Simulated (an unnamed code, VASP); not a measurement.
# Pt (Pt(110)) in two plane-wave programs

Aim: how closely do two programs agree when they are given the same cell, functional and k mesh?

Main program and level: unnamed code; plane waves, with VASP 6.6.1 beside it; single point at PBEsol.

In doubt: too few empty bands were carried, so the values of those runs are not to be relied on.

### Step 1. Set-up

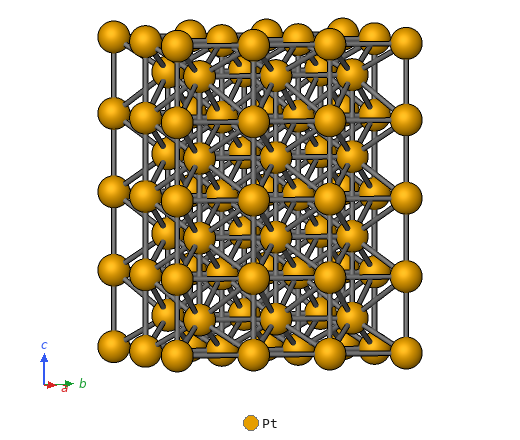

Start, viewed from the side, with the c axis up; platinum orange. 2×3×1 cells are drawn. Some periodic images of atoms are drawn too.

The cell holds 9 atoms: 9 Pt. Cell: a = 3.916 Å, b = 2.769 Å, c = 26.077 Å, α = 90.0°, β = 90.0°, γ = 90.0°. It derives from Pt. As first built, before any earlier steps moved the atoms: 9 layers of fcc Pt, cut at this functional's lattice. Vacuum lies along c.

Coordinates:

```cif
data_structure
_symmetry_space_group_name_H-M 'P 1'
_symmetry_Int_Tables_number 1
_cell_length_a 3.9162
_cell_length_b 2.7692
_cell_length_c 26.0767
_cell_angle_alpha 90.000
_cell_angle_beta 90.000
_cell_angle_gamma 90.000
_cell_volume 282.79
loop_
_atom_site_label
_atom_site_type_symbol
_atom_site_fract_x
_atom_site_fract_y
_atom_site_fract_z
_atom_site_occupancy
Pt1 Pt 0.00000 0.00000 0.29307 1
Pt2 Pt 0.50000 0.50000 0.33736 1
Pt3 Pt 0.00000 0.00000 0.39526 1
Pt4 Pt 0.50000 0.50000 0.44672 1
Pt5 Pt 0.00000 0.00000 0.50000 1
Pt6 Pt 0.50000 0.50000 0.55328 1
Pt7 Pt 0.00000 0.00000 0.60474 1
Pt8 Pt 0.50000 0.50000 0.66264 1
Pt9 Pt 0.00000 0.00000 0.70693 1
```

### Step 2. VASP: single point, PBEsol

With cell and atoms fixed, the geometry can't cause a difference; cores, projectors, grids and the points listed under the comparison can.

Lines of VASP's logs that name or quote its potential files are left out.

INCAR reads:

```
SYSTEM = Pt
PREC = Normal
ENCUT = 320
EDIFF = 1E-06
NELM = 120
ISMEAR = 1
SIGMA = 0.15
LREAL = .FALSE.
ALGO = Fast
GGA = PS
NBANDS = 55
LORBIT = 11
LWAVE = .FALSE.
LCHARG = .TRUE.
KPAR = 4
IDIPOL = 3
LDIPOL = .TRUE.
DIPOL = 0.5 0.5 0.5
LVHAR = .TRUE.
LVACPOTAV = .TRUE.
NEDOS = 1500
```

POSCAR reads:

```
Pt
1.0
    3.9162069498      0.0000000000      0.0000000000
    0.0000000000      2.7691764907      0.0000000000
    0.0000000000      0.0000000000     26.0767059629
Pt
9
Direct
    0.0000000000      0.0000000000      0.2930657183
    0.5000000000      0.5000000000      0.3373565304
    0.0000000000      0.0000000000      0.3952646929
    0.5000000000      0.5000000000      0.4467177932
    0.0000000000      0.0000000000      0.5000000000
    0.5000000000      0.5000000000      0.5532822068
    0.0000000000      0.0000000000      0.6047353071
    0.5000000000      0.5000000000      0.6626434696
    0.0000000000      0.0000000000      0.7069342817
```

KPOINTS reads:

```
Automatic mesh
0
Gamma
8 11 1
0 0 0
```

The projector-augmented-wave data sets are Pt (PBE family, release 64).

Launch:

```
mpirun -np 4 vasp_std
```

Numbers of over 12 decimals in the logs are rounded to 6 here.

The program printed:

```text
[banner, memory and clock lines left out]
running    4 mpi-ranks, on    1 nodes
 distrk:  each k-point on    1 cores,    4 groups
 distr:  one band on    1 cores,    1 groups

 POSCAR found type information on POSCAR Pt
 POSCAR found :  1 types and       9 ions
|                                                                             |
|               ----> ADVICE to this user running VASP <----                  |
|                                                                             |
|     You enforced a specific xc type in the INCAR file but a different       |
|     [... a line on the potential file left out ...]
|     I HOPE YOU KNOW WHAT YOU ARE DOING!                                     |
|                                                                             |

 LDA part: xc-table for (Slater+PW92), standard interpolation
 POSCAR, INCAR and KPOINTS ok, starting setup
 FFT: planning ... GRIDC
 FFT: planning ... GRID_SOFT
 FFT: planning ... GRID
 WAVECAR not read
 entering main loop
       N       E                     dE             d eps       ncg     rms          rms(c)
DAV:   1     0.472765220601E+03    0.47277E+03   -0.32835E+04  3340   0.987E+02
DAV:   2    -0.359778158688E+02   -0.50874E+03   -0.48012E+03  3993   0.252E+02
DAV:   3    -0.627615729123E+02   -0.26784E+02   -0.24760E+02  3867   0.539E+01
DAV:   4    -0.636547547036E+02   -0.89318E+00   -0.87825E+00  4113   0.994E+00
DAV:   5    -0.636847423266E+02   -0.29988E-01   -0.29876E-01  4342   0.167E+00    0.374E+01
RMM:   6    -0.639766417602E+02   -0.29190E+00   -0.98922E+00  3478   0.137E+01    0.308E+01
RMM:   7    -0.850308300156E+02   -0.21054E+02   -0.34507E+01  4183   0.169E+01    0.394E+01
RMM:   8    -0.741646728134E+02    0.10866E+02   -0.21156E+01  3822   0.154E+01    0.288E+01
RMM:   9    -0.648556477652E+02    0.93090E+01   -0.91872E+00  3471   0.110E+01    0.185E+01
RMM:  10    -0.602514633815E+02    0.46042E+01   -0.62278E+00  3534   0.848E+00    0.826E+00
RMM:  11    -0.595980674828E+02    0.65340E+00   -0.18187E+00  3577   0.405E+00    0.421E+00
RMM:  12    -0.595971404083E+02    0.92707E-03   -0.28307E-01  3688   0.143E+00    0.293E+00
RMM:  13    -0.597058307380E+02   -0.10869E+00   -0.78422E-02  3519   0.981E-01    0.412E+00
RMM:  14    -0.596048241746E+02    0.10101E+00   -0.47539E-02  3617   0.691E-01    0.155E+00
[...]
RMM:  23    -0.595887786795E+02   -0.20321E-04   -0.44351E-06  2540   0.537E-03    0.127E-02
RMM:  24    -0.595887974788E+02   -0.18799E-04   -0.32616E-06  2414   0.389E-03    0.101E-02
RMM:  25    -0.595888101792E+02   -0.12700E-04   -0.19328E-06  2250   0.343E-03    0.119E-03
RMM:  26    -0.595888183200E+02   -0.81408E-05   -0.40802E-07  1734   0.185E-03    0.108E-03
RMM:  27    -0.595888278058E+02   -0.94858E-05   -0.51459E-07  1918   0.192E-03    0.553E-03
RMM:  28    -0.595888310942E+02   -0.32883E-05   -0.14236E-07  1206   0.131E-03    0.202E-03
RMM:  29    -0.595888332470E+02   -0.21528E-05   -0.88707E-08  1293   0.125E-03    0.688E-04
RMM:  30    -0.595888340976E+02   -0.85056E-06   -0.51356E-08   882   0.929E-04
|                                                                             |
|           W    W    AA    RRRRR   N    N  II  N    N   GGGG   !!!           |
|           W    W   A  A   R    R  NN   N  II  NN   N  G    G  !!!           |
|           W    W  A    A  R    R  N N  N  II  N N  N  G       !!!           |
|           W WW W  AAAAAA  RRRRR   N  N N  II  N  N N  G  GGG   !            |
|           WW  WW  A    A  R   R   N   NN  II  N   NN  G    G                |
|           W    W  A    A  R    R  N    N  II  N    N   GGGG   !!!           |
|                                                                             |
|     Did not find any points to average over, which means that no vacuum     |
|     field-free region was found. Please increase the size of  your cell     |
|     in the dimension of the dipole correction to obtain accurate            |
|     workfunction values.                                                    |
|                                                                             |

   1 F= -.59588834E+02 E0= -.59586239E+02  d E =-.778600E-02
```

Hardware: 4 MPI ranks of AMD EPYC 7R43 (Zen 3), shared host.

OUTCAR, selected parts (step 2):

```text
ion  position               nearest neighbor table
   1  0.000  0.000  0.293-   2 2.66   2 2.66   2 2.66   2 2.66   3 2.67
   2  0.500  0.500  0.337-   1 2.66   1 2.66   1 2.66   1 2.66   3 2.83   3 2.83   3 2.83   3 2.83
                             4 2.85
   3  0.000  0.000  0.395-   1 2.67   5 2.73   4 2.75   4 2.75   4 2.75   4 2.75   2 2.83   2 2.83
                             2 2.83   2 2.83
   4  0.500  0.500  0.447-   3 2.75   3 2.75   3 2.75   3 2.75   5 2.77   5 2.77   5 2.77   5 2.77
                             6 2.78   2 2.85
   5  0.000  0.000  0.500-   3 2.73   7 2.73   6 2.77   4 2.77   4 2.77   6 2.77   4 2.77   6 2.77
                             4 2.77   6 2.77
   6  0.500  0.500  0.553-   7 2.75   7 2.75   7 2.75   7 2.75   5 2.77   5 2.77   5 2.77   5 2.77
                             4 2.78   8 2.85
   7  0.000  0.000  0.605-   9 2.67   5 2.73   6 2.75   6 2.75   6 2.75   6 2.75   8 2.83   8 2.83
                             8 2.83   8 2.83
   8  0.500  0.500  0.663-   9 2.66   9 2.66   9 2.66   9 2.66   7 2.83   7 2.83   7 2.83   7 2.83
                             6 2.85
   9  0.000  0.000  0.707-   8 2.66   8 2.66   8 2.66   8 2.66   7 2.67

  LATTYP: Found a simple orthorhombic cell.
 ALAT       =     2.7691764907
 B/A-ratio  =     1.4142135624
 C/A-ratio  =     9.4167728386

 Subroutine GETGRP returns: Found  8 space group operations
 (whereof  8 operations were pure point group operations)

The static configuration has the point symmetry D_2h.

 Found     30 irreducible k-points:

   k-points           NKPTS =     30   k-points in BZ     NKDIM =     30   number of bands    NBANDS=     55

   dimension x,y,z NGX =    18 NGY =   12 NGZ =  120
   dimension x,y,z NGXF=    36 NGYF=   24 NGZF=  240

   ENCUT  =  320.0 eV  23.52 Ry    4.85 a.u.   5.71  4.04 38.04*2*pi/ulx,y,z

   NELECT =      90.0000    total number of electrons

 k-points in reciprocal lattice and weights: Automatic mesh
   0.00000000  0.00000000  0.00000000       0.011
   0.12500000  0.00000000  0.00000000       0.023
   0.25000000  0.00000000  0.00000000       0.023
   0.37500000  0.00000000  0.00000000       0.023
   0.50000000  0.00000000  0.00000000       0.011
   0.00000000  0.09090909  0.00000000       0.023
   0.12500000  0.09090909  0.00000000       0.045
   0.25000000  0.09090909  0.00000000       0.045
   0.37500000  0.09090909  0.00000000       0.045
[...]
0.37500000  0.45454545  0.00000000       0.045
   0.50000000  0.45454545  0.00000000       0.023

 dipolmoment           0.000000      0.000000     -0.000000 electrons x Angstroem

 average (electrostatic) potential at core
       1 -70.8318       2 -71.4269       3 -71.5022       4 -71.3736       5 -71.5324
       6 -71.3736       7 -71.5022       8 -71.4269       9 -70.8318

 E-fermi :   2.4719

 k-point     1 :       0.0000    0.0000    0.0000
  band No.  band energies     occupation
    ...
     43       1.9816      2.00004
     44       2.0700      2.00100
     45       2.3201      2.05256
     46       2.3906      1.78393
     47       2.4952      0.73954
     48       2.8981     -0.00044
     49       2.9834     -0.00002
     50       3.0119     -0.00000
     51       4.2906     -0.00000
     52       5.1246     -0.00000
    ...

 k-point     2 :       0.1250    0.0000    0.0000
  band No.  band energies     occupation
    ...
     42       1.8493      2.00000
     43       2.0716      2.00106
     44       2.0933      2.00208
     45       2.1264      2.00534
     46       2.3176      2.05561
     47       2.6320     -0.06161
     48       2.8462     -0.00236
     49       2.8823     -0.00075
     50       2.9795     -0.00002
     51       4.1702     -0.00000
    ...

 k-point     3 :       0.2500    0.0000    0.0000
  band No.  band energies     occupation
    ...
     43       1.9809      2.00004
     44       2.0961      2.00226
     45       2.2012      2.02853
     46       2.4988      0.70091
     47       2.5138      0.54706
     48       2.6108     -0.03148
     49       2.7653     -0.01836
     50       2.7746     -0.01505
     51       3.0227     -0.00000
     52       4.1359     -0.00000
    ...

  Total       -1.4707837     -5.7473325     -0.8320693      0.0000000      0.0000000      0.0000000
  in kB       -8.3327891    -32.5617626     -4.7141249      0.0000000      0.0000000      0.0000000
  external PRESSURE =     -15.2028922 kB  Pullay stress =       0.0000000 kB

  energy-cutoff  :      320.00
  volume of cell :      282.79
      direct lattice vectors                 reciprocal lattice vectors
     3.916206950  0.000000000  0.000000000     0.255349120  0.000000000  0.000000000
     0.000000000  2.769176491  0.000000000     0.000000000  0.361118189  0.000000000
     0.000000000  0.000000000 26.076705963     0.000000000  0.000000000  0.038348402

 POSITION                                       TOTAL-FORCE (eV/Angst)
 -----------------------------------------------------------------------------------
      0.00000      0.00000      7.64219        -0.000000      0.000000     -0.006590
      1.95810      1.38459      8.79715         0.000000      0.000000      0.003865
      0.00000      0.00000     10.30720        -0.000000      0.000000      0.009237
      1.95810      1.38459     11.64893         0.000000      0.000000     -0.002544
      0.00000      0.00000     13.03835         0.000000      0.000000      0.000000
      1.95810      1.38459     14.42778         0.000000      0.000000      0.002544
      0.00000      0.00000     15.76950        -0.000000      0.000000     -0.009237
      1.95810      1.38459     17.27956         0.000000      0.000000     -0.003865
      0.00000      0.00000     18.43452         0.000000      0.000000      0.006590
 -----------------------------------------------------------------------------------
    total drift:                                0.000000      0.000000     -0.000000

  FREE ENERGIE OF THE ION-ELECTRON SYSTEM (eV)
  ---------------------------------------------------
  free  energy   TOTEN  =       -59.5888340976 eV

  energy  without entropy=      -59.5810481017  energy(sigma->0) =      -59.58623877

 vacuum level on the upper side and lower side of the slab         7.904         7.904

 total charge
# of ion       s       p       d       tot
------------------------------------------
    1        0.646   0.442   8.069   9.157
    2        0.648   0.598   8.002   9.248
    3        0.640   0.618   8.026   9.283
    4        0.633   0.613   8.049   9.295
    5        0.641   0.631   8.025   9.298
    6        0.633   0.613   8.049   9.295
    7        0.640   0.618   8.026   9.283
    8        0.648   0.598   8.002   9.248
    9        0.646   0.442   8.069   9.157
--------------------------------------------------
tot          5.776   5.174  72.315  83.266

[... 3 further parts left out ...]
```

(Part 1 of 2 ends here.)

[Lines on the potential files, build, host, timing and source positions are cut from VASP's logs without a mark.]

[Logs are printed without paths, hosts, clocks, repeated set-up lines and the standing remarks that a program may print on its own settings, such as how far it seeks lower states.]

[Hosts, paths, dates, database ids (printed as entryN), source tags and the programs' standing remarks are cut or masked in the printed files.]
